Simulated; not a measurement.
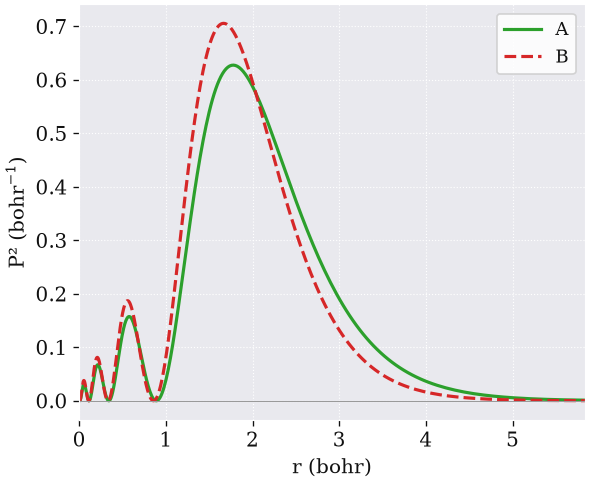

Two nuclei with the same 54 electrons, [Xe], were computed: Ba²⁺; Cs⁺. Computed with the in-house radial solver: scalar-relativistic Kohn-Sham, exchange-only LDA, spin-polarised, spherical densities, finite nucleus.

The plot shows P² of the 5p up orbital in both runs (large components where relativistic).

> Which curve belongs to which run?

A is Cs⁺ (⟨r⟩ = 2.08 bohr, eigenvalue −17.5 eV); B is Ba²⁺ (⟨r⟩ = 1.90 bohr, eigenvalue −29.6 eV). The larger nuclear charge pulls the orbital in.

Cost: of two timed runs behind this, the shorter needed 6.6 s of wall time and the longer 8.8 s, on one thread (processor not recorded).
